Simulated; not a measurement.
# WSi2P4 monolayer in a perpendicular field

Aim: how the WSi2P4 monolayer screens a field along its normal, and what the field does to its bands. A positive field points along +c.

Main program and level: unnamed code; plane-wave DFT, PBEsol-D3(BJ), built-in PAW (set soft_1); PAW set soft_1, in the first sound run; inputs show where later runs differ.

**1. Set-up**

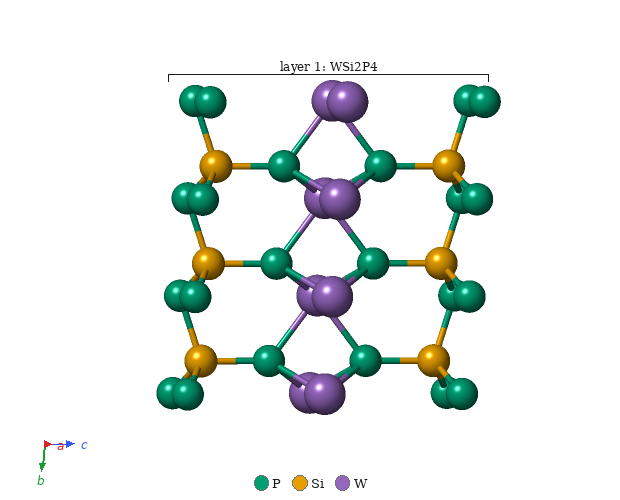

Start, viewed from the side, with the c axis across the page; phosphorus teal, silicon orange, tungsten purple. 1×3×1 cells are drawn. Bonds to atoms that aren't drawn are left out. Some periodic images of atoms are drawn too.

The cell holds 7 atoms: 4 P, 2 Si and 1 W. Its edges and angles: a = 3.480 Å, b = 3.480 Å, c = 48.011 Å, α = 90.0°, β = 90.0°, γ = 120.0°. Vacuum lies along c.

**2. Relaxing the slab**

The starting cell is a guess, so the in-plane lattice and the atoms are relaxed first, with the slab cut off from its images along the normal.

Input file input.yaml:

```yaml
crystal:
  lattice:
    - [3.48, 0.0, 0.0]
    - [-1.74, 3.0137684052, 0.0]
    - [0.0, 0.0, 48.0110506883]
  atoms:
    - { symbol: P, position: [0.0, 0.0, 0.4113636281] }
    - { symbol: Si, position: [0.3333333333, 0.6666666667, 0.4247863241] }
    - { symbol: P, position: [0.3333333333, 0.6666666667, 0.4687345395] }
    - { symbol: W, position: [0.0, 0.0, 0.5] }
    - { symbol: P, position: [0.3333333333, 0.6666666667, 0.5312654605] }
    - { symbol: Si, position: [0.3333333333, 0.6666666667, 0.5752136759] }
    - { symbol: P, position: [0.0, 0.0, 0.5886363719] }
  periodic: [true, true, false]
kpoints:
  mp_grid: { grid: [12, 12, 1] }
hamiltonian:
  xc: pbesol
  dispersion: d3bj
  pseudopotentials: { kind: paw, paw: { folder: soft_1 }, xc_functional: pbe }
scf:
  occupations: { method: fermi_dirac, width: 0.05 }
  convergence: { dr2_threshold: 1.0e-09 }
relax:
  f_tol: 0.004
  max_steps: 90
  cell: {}
output:
  write_potential: true
  write_density: true
  volumetric_format: npy
```

On the command line:

```bash
dft run input.yaml --threads 4 --pin off --max-ram 6144MiB --backend cpu --events-out ev --progress --plain --runs-dir out
```

Numbers of over 12 decimals in the logs are rounded to 6 here.

Log:

```text
Warning: relax.cell: scf.convergence.dr2_threshold = 1e-9 eV is looser than the 2.04284727656e-10 eV advised for a relaxation that steers and ends on the stress (1e-10 eV for each atom of the cell: 7, times the square of relax.cell.stress_2d_tol = 0.05 N/m over 18.5 Å (the atoms' height at the walk's start and 5 Å past either face), 2.701e-2 GPa, over a crystal's default 0.05). What an SCF threshold leaves in a stress goes as its square root, and in the free energy as the threshold itself, and one threshold admits the most on a small cell: [figures from the program's tests cut] Set scf.convergence.dr2_threshold to 2.04284727656e-10 eV or tighter. [rest of the remark cut]
Engine: dft, x86_64-unknown-linux-gnu
Pseudopotentials: kind: paw
Pseudopotential: P, paw, valence charge 5, recommended cutoff 420 eV (normal), soft_1/P.paw
Pseudopotential: Si, paw, valence charge 4, recommended cutoff 420 eV (normal), soft_1/Si.paw
Pseudopotential: W, paw, valence charge 14, recommended cutoff 420 eV (normal), soft_1/W.paw
Functional definition: PBEsol
  exchange = pbesol_x
  correlation = pbesol_c
Crystal: 7 atoms, lattice volume = 503.536 Å³
Basis set: ecut = 420 eV, 9839 PW (Γ), exchange–correlation on 48×48×648 points (8 copies of the dense FFT grid, shifted against one another)
Bands: 28, of which v1, the nominal top of the filled ones, is band 21 counted from 1 (20 counted from 0)
Symmetry: 12 space group operations
Space group: P-6m2 (ITA 187), of the structure as read, at distance tolerance 8.0e-5 Å
k-points: 19 of 144 (time reversal used)
Non-local potential: P, projectors of the file, l = 0: 2, l = 1: 2, l = 2: 1
Non-local potential: Si, projectors of the file, l = 0: 2, l = 1: 2, l = 2: 1
Non-local potential: W, projectors of the file, l = 0: 3, l = 1: 2, l = 2: 2, l = 3: 1
PAW form: soft (Blöchl's): semilocal exchange-correlation on the pseudo side does not see the compensation charge
PAW frozen core: P, regenerated for the run's functional, and the local potential with it (the file was generated under x = pbe(κ = 0.804, μ = 0.219515), c = pbe(β = 0.066725))
PAW frozen core: Si, regenerated for the run's functional, and the local potential with it (the file was generated under x = pbe(κ = 0.804, μ = 0.219515), c = pbe(β = 0.066725))
PAW frozen core: W, regenerated for the run's functional, and the local potential with it (the file was generated under x = pbe(κ = 0.804, μ = 0.219515), c = pbe(β = 0.066725))
PAW one-centre angular grid: P, 110 points (default); XC on 64 Gauss nodes
PAW one-centre angular grid: Si, 110 points (default); XC on 64 Gauss nodes
PAW one-centre angular grid: W, 590 points (default); XC on 64 Gauss nodes
Initial density: superposition of atomic densities (neutral atoms: chi_scale 0, normalization atom)
Initial wavefunctions: pseudopotential atomic-orbital guess
Functional: x = pbesol(κ = 0.804, μ = 0.123457), c = pbesol(β = 0.046)
SCF iter   1: F=—  HF=-14464.236902 eV  |F-HF|=—  |Δ(HF+E_count)|=         —  Δρ=2.69e-2  dr2=4.58e0  ethr=3.10e-3  ⟨swp⟩=19.1  Hψ=5499  notcnv=0
preconditioner: auto → Resta (q_TF=auto, 1.803 Å⁻¹)  ε∞=2.3  [insulator: Δε(μ)=0.613 eV  Ē_g=8.528 eV  σ=0.050 eV  W_gap=1.00  n_scr=26 (ndim 8)  ℏωp=9.6 eV  f_vac=0.728  D(μ)=0.00/eV (n_scr^D=0)  ε∞_Penn≈2.3  vacuum switching on, ρ_ref=5.3e-3 e/Å³]
SCF iter   2: F=—  HF=-14463.125855 eV  |F-HF|=—  |Δ(HF+E_count)|=    1.11e0  Δρ=1.29e-2  dr2=1.54e0  ethr=3.10e-3  ⟨swp⟩=5.3  Hψ=1452  notcnv=0  defer=29
preconditioner: auto → LDOS  [metal: Δε(μ)=0.079 eV  Ē_g=8.323 eV  σ=0.050 eV  W_gap=0.37  n_scr=26 (ndim 8)  ℏωp=9.6 eV  f_vac=0.729  D(μ)=1.46/eV (n_scr^D=10)  β→1.0]
SCF iter   3: F=—  HF=-14462.885121 eV  |F-HF|=—  |Δ(HF+E_count)|=   2.41e-1  Δρ=2.99e-3  dr2=2.10e-1  ethr=3.10e-3  ⟨swp⟩=4.1  Hψ=1140  notcnv=0  defer=33
SCF iter   4: F=—  HF=-14462.876441 eV  |F-HF|=—  |Δ(HF+E_count)|=   8.68e-3  Δρ=1.71e-3  dr2=4.91e-2  ethr=5.00e-4  ⟨swp⟩=4.4  Hψ=1235  notcnv=0  defer=32
SCF iter   5: F=—  HF=-14462.868445 eV  |F-HF|=—  |Δ(HF+E_count)|=   8.00e-3  Δρ=3.60e-4  dr2=1.21e-3  ethr=1.17e-4  ⟨swp⟩=3.1  Hψ=1132  notcnv=0  defer=30
SCF iter   6: F=—  HF=-14462.868629 eV  |F-HF|=—  |Δ(HF+E_count)|=   1.84e-4  Δρ=2.05e-4  dr2=4.95e-4  ethr=2.88e-6  ⟨swp⟩=3.6  Hψ=1286  notcnv=0  defer=30
SCF iter   7: F=—  HF=-14462.868627 eV  |F-HF|=—  |Δ(HF+E_count)|=   2.03e-6  Δρ=6.19e-5  dr2=5.33e-5  ethr=1.18e-6  ⟨swp⟩=2.9  Hψ=919  notcnv=0  defer=30
SCF iter   8: F=—  HF=-14462.868605 eV  |F-HF|=—  |Δ(HF+E_count)|=   2.18e-5  Δρ=2.00e-5  dr2=4.27e-6  ethr=1.27e-7  ⟨swp⟩=3.4  Hψ=1123  notcnv=0  defer=30
SCF iter   9: F=—  HF=-14462.868716 eV  |F-HF|=—  |Δ(HF+E_count)|=   1.11e-4  Δρ=4.42e-6  dr2=1.09e-7  ethr=1.02e-8  ⟨swp⟩=3.0  Hψ=1031  notcnv=0  defer=30
SCF iter  10: F=—  HF=-14462.868716 eV  |F-HF|=—  |Δ(HF+E_count)|=   5.38e-8  Δρ=1.14e-6  dr2=1.49e-8  ethr=2.59e-10  ⟨swp⟩=4.1  Hψ=1354  notcnv=0  defer=30
SCF iter  11: F=-14462.868716 eV  HF=-14462.868716 eV  |F-HF|=1.45e-9  |Δ(HF+E_count)|=   2.04e-8  Δρ=2.11e-7  dr2=3.06e-10  ethr=2.38e-12  ⟨swp⟩=13.0  Hψ=5624  notcnv=0
SCF 1 converged in 11 iterations: F = -14462.868716 eV  dr2 = 3.06e-10
  greatest PAW one-centre occupation: 0.999 electrons in one spin orbital (limit 2), on the W atom at site 3 (counted from 0), in its partial waves of l = 0
relax step   1: F+E_penalty+E_count = -14462.86871630 eV  Δ(F+E_penalty+E_count) = +0.000e0 eV  max|allowed force component| = 3.676e0 eV/Å  Δτ_max = 0.0000 Å  P = +2.369 N/m  Ω = 503.536 Å³  fix = [c, alpha, beta]  reactions: c +0.000 N/m  (11 SCF iters, accepted)
Crystal: 7 atoms, lattice volume = 496.304 Å³
Basis set: ecut = 420 eV, 9641 PW (Γ), exchange–correlation on 48×48×648 points (8 copies of the dense FFT grid, shifted against one another)
Initial density: handed on by an earlier stage of this run
Initial wavefunctions: those handed on with the density
iter 1 solved again at ethr=1.09e-3 eV; its pass at ethr=3.10e-3 eV (dr2=4.58e-1 eV) is discarded
SCF iter   1: F=—  HF=-14464.566215 eV  |F-HF|=—  |Δ(HF+E_count)|=         —  Δρ=7.00e-3  dr2=4.65e-1  ethr=1.09e-3  ⟨swp⟩=2.1  Hψ=5440  notcnv=0
preconditioner: auto → Resta (q_TF=auto, 1.808 Å⁻¹)  ε∞=2.4  [insulator: Δε(μ)=0.495 eV  Ē_g=8.327 eV  σ=0.050 eV  W_gap=0.98  n_scr=26 (ndim 8)  ℏωp=9.7 eV  f_vac=0.726  D(μ)=0.01/eV (n_scr^D=0)  ε∞_Penn≈2.4  vacuum switching on, ρ_ref=5.0e-3 e/Å³]
SCF iter   2: F=—  HF=-14464.484627 eV  |F-HF|=—  |Δ(HF+E_count)|=   8.16e-2  Δρ=3.67e-3  dr2=1.40e-1  ethr=1.09e-3  ⟨swp⟩=3.9  Hψ=1170  notcnv=0
[...]
SCF iter   3: F=—  HF=-14464.730961 eV  |F-HF|=—  |Δ(HF+E_count)|=   1.14e-2  Δρ=1.85e-3  dr2=4.30e-2  ethr=2.96e-4  ⟨swp⟩=4.1  Hψ=929  notcnv=0  defer=32
SCF iter   4: F=—  HF=-14464.727817 eV  |F-HF|=—  |Δ(HF+E_count)|=   3.14e-3  Δρ=8.33e-4  dr2=7.73e-3  ethr=1.02e-4  ⟨swp⟩=2.6  Hψ=876  notcnv=0  defer=32
SCF iter   5: F=—  HF=-14464.727034 eV  |F-HF|=—  |Δ(HF+E_count)|=   7.82e-4  Δρ=3.10e-4  dr2=5.80e-4  ethr=1.84e-5  ⟨swp⟩=3.4  Hψ=936  notcnv=0  defer=32
SCF iter   6: F=—  HF=-14464.727149 eV  |F-HF|=—  |Δ(HF+E_count)|=   1.15e-4  Δρ=2.52e-4  dr2=6.19e-4  ethr=1.38e-6  ⟨swp⟩=3.1  Hψ=1122  notcnv=0  defer=32
SCF iter   7: F=—  HF=-14464.726993 eV  |F-HF|=—  |Δ(HF+E_count)|=   1.57e-4  Δρ=9.32e-5  dr2=7.81e-5  ethr=1.38e-6  ⟨swp⟩=2.8  Hψ=878  notcnv=0  defer=32
SCF iter   8: F=—  HF=-14464.726986 eV  |F-HF|=—  |Δ(HF+E_count)|=   6.30e-6  Δρ=1.81e-5  dr2=3.35e-6  ethr=1.86e-7  ⟨swp⟩=3.5  Hψ=1135  notcnv=0  defer=32
SCF iter   9: F=—  HF=-14464.727099 eV  |F-HF|=—  |Δ(HF+E_count)|=   1.12e-4  Δρ=2.07e-6  dr2=6.29e-8  ethr=7.97e-9  ⟨swp⟩=3.4  Hψ=1241  notcnv=0  defer=32
SCF iter  10: F=—  HF=-14464.727099 eV  |F-HF|=—  |Δ(HF+E_count)|=   2.78e-8  Δρ=7.45e-7  dr2=4.01e-9  ethr=1.50e-10  ⟨swp⟩=3.7  Hψ=1333  notcnv=0  defer=32
SCF iter  11: F=-14464.727099 eV  HF=-14464.727099 eV  |F-HF|=2.40e-10  |Δ(HF+E_count)|=  2.96e-10  Δρ=1.26e-7  dr2=3.60e-10  ethr=2.38e-12  ⟨swp⟩=13.6  Hψ=4743  notcnv=0
SCF 3 converged in 11 iterations: F = -14464.727099 eV  dr2 = 3.60e-10
relax step   3: F+E_penalty+E_count = -14464.72709860 eV  Δ(F+E_penalty+E_count) = -2.698e-1 eV  max|allowed force component| = 5.234e-1 eV/Å  Δτ_max = 0.1948 Å  P = -1.513 N/m  Ω = 484.771 Å³  energy of the carried Pulay correction = +4.475e-4 eV  fix = [c, alpha, beta]  reactions: c -0.000 N/m  (11 SCF iters, accepted)
[...]
relax step   4: F+E_penalty+E_count = -14464.76579349 eV  Δ(F+E_penalty+E_count) = -3.869e-2 eV  max|allowed force component| = 9.575e-2 eV/Å  Δτ_max = 0.0768 Å  P = -0.513 N/m  Ω = 477.914 Å³  energy of the carried Pulay correction = +6.154e-4 eV  fix = [c, alpha, beta]  reactions: c -0.000 N/m  (10 SCF iters, accepted)
[...]
relax step   5: F+E_penalty+E_count = -14464.76708100 eV  Δ(F+E_penalty+E_count) = -1.288e-3 eV  max|allowed force component| = 1.070e-2 eV/Å  Δτ_max = 0.0079 Å  P = +0.025 N/m  Ω = 476.780 Å³  energy of the carried Pulay correction = +6.433e-4 eV  fix = [c, alpha, beta]  reactions: c +0.000 N/m  (9 SCF iters, accepted)
[...]
relax step   6: F+E_penalty+E_count = -14464.76709197 eV  Δ(F+E_penalty+E_count) = -1.097e-5 eV  max|allowed force component| = 1.215e-3 eV/Å  Δτ_max = 0.0017 Å  P = -0.000 N/m  Ω = 476.958 Å³  energy of the carried Pulay correction = +6.389e-4 eV  fix = [c, alpha, beta]  reactions: c -0.000 N/m  (7 SCF iters, accepted)
Initial wavefunctions: pseudopotential atomic-orbital guess (no wavefunctions were taken with the density)
iter 1 solved again at ethr=3.24e-7 eV; its pass at ethr=3.10e-3 eV (dr2=1.36e-4 eV) is discarded
SCF iter   1: F=—  HF=-14464.766509 eV  |F-HF|=—  |Δ(HF+E_count)|=         —  Δρ=2.28e-5  dr2=3.16e-7  ethr=3.24e-7  ⟨swp⟩=6.7  Hψ=8386  notcnv=0
SCF iter   2: F=—  HF=-14464.766506 eV  |F-HF|=—  |Δ(HF+E_count)|=   3.65e-6  Δρ=1.16e-5  dr2=9.83e-8  ethr=7.52e-10  ⟨swp⟩=4.6  Hψ=1622  notcnv=0
SCF iter   3: F=—  HF=-14464.766506 eV  |F-HF|=—  |Δ(HF+E_count)|=   1.10e-7  Δρ=3.11e-6  dr2=2.75e-7  ethr=2.34e-10  ⟨swp⟩=2.9  Hψ=1058  notcnv=0  recentre
SCF iter   4: F=—  HF=-14464.766506 eV  |F-HF|=—  |Δ(HF+E_count)|=   2.54e-8  Δρ=7.83e-7  dr2=7.49e-9  ethr=2.34e-10  ⟨swp⟩=2.9  Hψ=851  notcnv=0
SCF iter   5: F=-14464.766506 eV  HF=-14464.766506 eV  |F-HF|=2.91e-11  |Δ(HF+E_count)|=  2.02e-10  Δρ=3.95e-7  dr2=2.68e-10  ethr=2.38e-12  ⟨swp⟩=16.9  Hψ=5774  notcnv=0
SCF 7 converged in 5 iterations: F = -14464.766506 eV  dr2 = 2.68e-10
relax step   7: F+E_penalty+E_count = -14464.76650586 eV  Δ(F+E_penalty+E_count) = +5.861e-4 eV  max|allowed force component| = 1.385e-3 eV/Å  Δτ_max = 0.0000 Å  P = -0.003 N/m  Ω = 476.958 Å³  fix = [c, alpha, beta]  reactions: c -0.000 N/m  stress off target by 2.74e-3 N/m on what of the cell is left free  SCF on the basis re-selected at this cell (its energy is not comparable with the rows above)  (5 SCF iters)
basis re-selected at this cell: Δ(F+E_penalty+E_count) = +5.861e-4 eV, ΔP = -0.002 N/m vs the last step (what re-selecting the basis moved, of the pressure what is left beyond the Pulay correction that the steps carried, after the strain that the cell walked since its last selection, with what the two solves' SCF thresholds leave and, on support functions, any second-order correction that the steps lacked; it is no m [...]
SCF converged after 5 iterations
Free energy (F): -14464.766506 eV
Harris-Foulkes:  -14464.766506 eV  (|F-HF|=2.91e-11)
Internal energy: -14464.766504 eV  (E = F + TS)
E sigma→0 (E₀):  -14464.766505 eV
Entropy (-TS):   -0.000002 eV (-0.000 meV/atom)
Fermi energy:    -4.813685 eV
--- Per-component energies (eV) ---
  E_band       = -779.976514
  E_kinetic    = 787.133200
  E_local      = -140335.819952  (includes V_loc(G=0)·N_el)
  E_nonlocal   = 153.545546
  E_hartree    = 69694.576324
  E_xc         = -670.027527
  E_vxc        = -575.661932  (∫ρ·V_xc dr)
  E_paw        = -11619.814475  (= ΣΔE_a)
  E_vpaw       = -198.328195  (= ΣTr[D̂ρ^β])
  E_aug_tail   = 0.000225  (compensation charges beyond the density's cutoff)
  E_ewald      = 67527.322843
  E_disp       = -2.152053  (pairwise vdW)
  E_core_change = 0.469364  (= ΣΔE_core)
  E_smearing   = -0.000002  (= −TS)
  E_closure    = 0.000000  (closes the sum)
  Σ components = -14464.766506   (vs F -14464.766506, Δ=0.00e0)
--- Forces (eV/Å), atoms counted from 1 ---
  atom   1  P     -0.00000000    -0.00000000    -0.00078980
  atom   2  Si     0.00000000     0.00000000     0.00112669
  atom   3  P      0.00000000    -0.00000000    -0.00138520
  atom   4  W      0.00000000     0.00000000     0.00000000
  atom   5  P      0.00000000    -0.00000000     0.00138520
  atom   6  Si     0.00000000     0.00000000    -0.00112669
  atom   7  P      0.00000000    -0.00000000     0.00078980
  max |Σ_I F_I| component: 6.80e-16 eV/Å
--- 2D stress c σ (N/m, compression-positive) ---
       -0.002740      -0.000000       0.000000
       -0.000000      -0.002740       0.000000
        0.000000       0.000000      -0.000000
  P = ½ c Tr σ = -0.0027 N/m
--- Band table (eV; the first three rows and the last of 19) ---
  k-point 0: bands = [... 17 lower, -5.9544, -5.8894, -5.8894, -5.6818, -2.4493, -2.4493, -2.1661, -2.1661, ... 3 higher]
  k-point 1: bands = [... 17 lower, -6.2371, -6.1720, -6.0939, -5.6575, -2.6922, -2.5352, -2.2266, -2.1076, ... 3 higher]
  k-point 2: bands = [... 17 lower, -6.6382, -6.5407, -6.4151, -5.8222, -3.1482, -3.0458, -2.2529, -1.9943, ... 3 higher]
  k-point 18: bands = [... 17 lower, -8.2719, -7.0442, -6.3158, -5.3088, -4.3150, -3.9146, -3.6052, -2.9173, ... 3 higher]
  the weakly bound empty levels are not read free of the cell's end (no_gap_told)
--- Relaxed structure (6 steps of the walk, 6 accepted, 1 SCFs on fresh bases) ---
  F+E_penalty+E_count = -14464.76650586 eV   max|allowed force component| = 1.385e-3 eV/Å   (the final SCF, on the basis selected at the relaxed cell)
  cell:  # Å, volume = 476.9584 Å³
    - [3.386915, 0, 0]
    - [-1.693458, 2.933155, 0]
    - [0, 0, 48.0110506883]
  atoms:
    - { symbol: P, position: [1.301230896692122e-17, -5.135725556199063e-17, 0.401810] }
    - { symbol: Si, position: [0.333333, 0.666667, 0.423703] }
    - { symbol: P, position: [0.333333, 0.666667, 0.470149] }
    - { symbol: W, position: [1.0573552618554938e-17, -5.135725556199063e-17, 0.5] }
    - { symbol: P, position: [0.333333, 0.666667, 0.529851] }
    - { symbol: Si, position: [0.333333, 0.666667, 0.576297] }
    - { symbol: P, position: [8.134796270188823e-18, -5.135725556199063e-17, 0.598190] }
```

It took 82 s on 4 threads of Intel Xeon Platinum 8259CL at 2.50GHz (Skylake/Cascade Lake), shared host; peak memory 0.93 GiB.

Relaxation path:

```tsv
step	energy less that of the first step (eV)	largest force component (eV/Å)	volume (Å³)
1	0.0000	3.6758	503.54
2	-1.5886	1.3231	496.30
3	-1.8584	0.5234	484.77
4	-1.8971	0.0957	477.91
5	-1.8984	0.0107	476.78
6	-1.8984	0.0012	476.96
7*	-1.8978	0.0014	476.96
```

Relaxation steps marked * repeat the geometry before them on a plane-wave basis chosen anew for their cell, so energy and pressure can jump there.

Forces are held to the 12 operations that the run works with; a distortion that breaks them can't arise in this run.

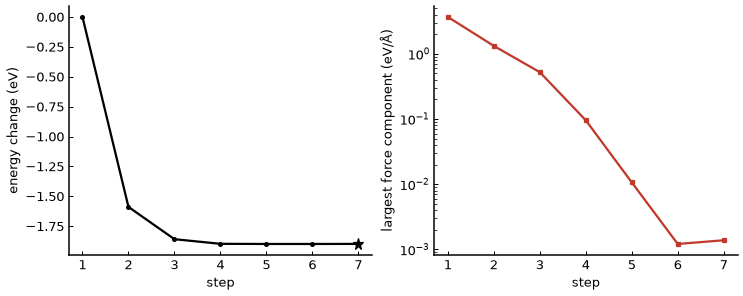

Energy and largest force along the relaxation. Stars mark steps on a basis chosen anew.

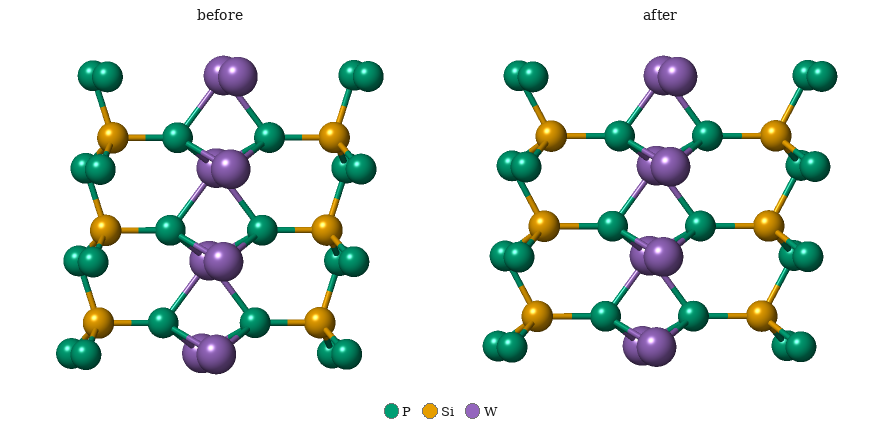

Before and after, at one scale. Bonds to atoms that aren't drawn are left out.

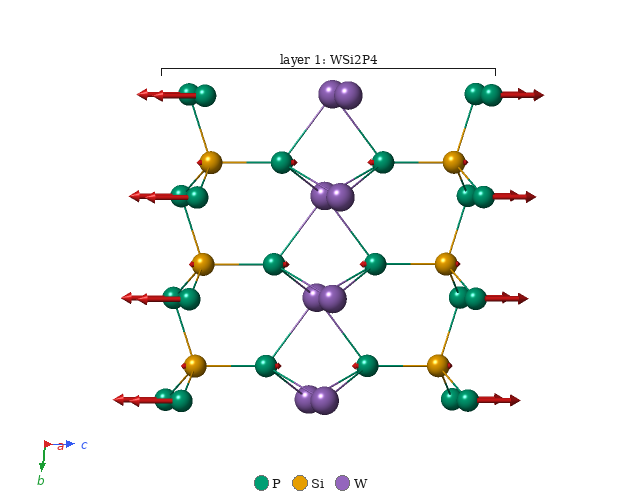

Displacements in the relaxation, exaggerated, measured against the changing cell; the longest in the cell stands for 0.46 Å. Bonds to atoms that aren't drawn are left out. 1×3×1 cells are drawn. Some periodic images of atoms are drawn too.

```tsv
cell as run	before	after	change
a (Å)	3.480	3.387	-2.7 %
b (Å)	3.480	3.387	-2.7 %
```

The atoms that moved most (Å, along periodic axes as changes of fractional coordinates times the final cell, across vacuum about the mean position):

```tsv
atom	dx	dy	dz	length
P1	0.000	0.000	-0.459	0.459
P7	0.000	0.000	0.459	0.459
P3	0.000	0.000	0.068	0.068
P5	0.000	0.000	-0.068	0.068
Si6	0.000	0.000	0.052	0.052
Si2	0.000	0.000	-0.052	0.052
```

Final coordinates:

```cif
data_structure
_symmetry_space_group_name_H-M 'P 1'
_symmetry_Int_Tables_number 1
_cell_length_a 3.3869
_cell_length_b 3.3869
_cell_length_c 48.0111
_cell_angle_alpha 90.000
_cell_angle_beta 90.000
_cell_angle_gamma 120.000
_cell_volume 476.96
loop_
_atom_site_label
_atom_site_type_symbol
_atom_site_fract_x
_atom_site_fract_y
_atom_site_fract_z
_atom_site_occupancy
P1 P 0.00000 0.00000 0.40181 1
Si2 Si 0.33333 0.66667 0.42370 1
P3 P 0.33333 0.66667 0.47015 1
W4 W 0.00000 0.00000 0.50000 1
P5 P 0.33333 0.66667 0.52985 1
Si6 Si 0.33333 0.66667 0.57630 1
P7 P 0.00000 0.00000 0.59819 1
```

The lattice constant a goes from 3.480 to 3.387 Å.

(Part 1 of 4 ends here.)

[Logs are printed without paths, hosts, clocks, repeated set-up lines and the standing remarks that a program may print on its own settings, such as how far it seeks lower states.]

[Hosts, paths, dates, database ids (printed as entryN), source tags and the programs' standing remarks are cut or masked in the printed files.]

[Maps of the electrostatic potential energy from the program leave out the sawtooth potential of an applied field or a dipole correction, so their vacuum need not be flat; planar profiles and work functions include it.]
